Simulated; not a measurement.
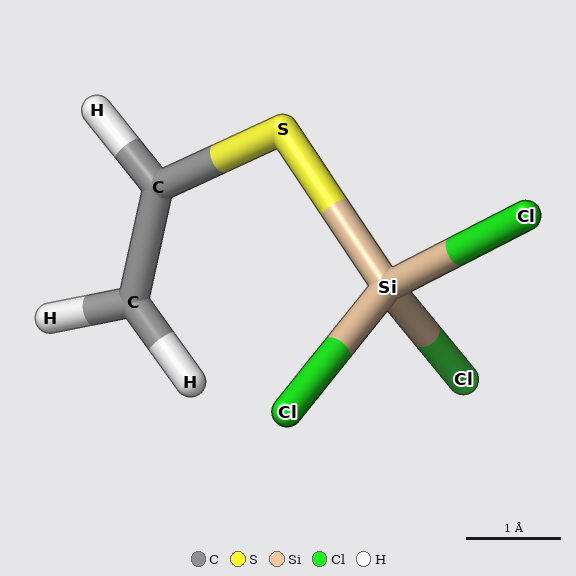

Source: calculation with the program.

Rendered structure (stick style).

Description:

It has 10 atoms: 2 carbon, 3 hydrogen, 3 chlorine, 1 sulfur and 1 silicon (C₂H₃Cl₃SSi). Its SMILES string is `C=CS[Si](Cl)(Cl)Cl`. It has no ring. Among its groups: alkene. Coordination: 2 C trigonal planar; 1 S bent; 1 Si tetrahedral.

Run time: the PBE0-D4/def2-TZVP relaxation behind this (10 atoms in its input) took 39 s (wall time) on one NVIDIA H100 GPU, with 2 threads of AMD EPYC 7R13. The host and GPU were shared, and the program was a development build.
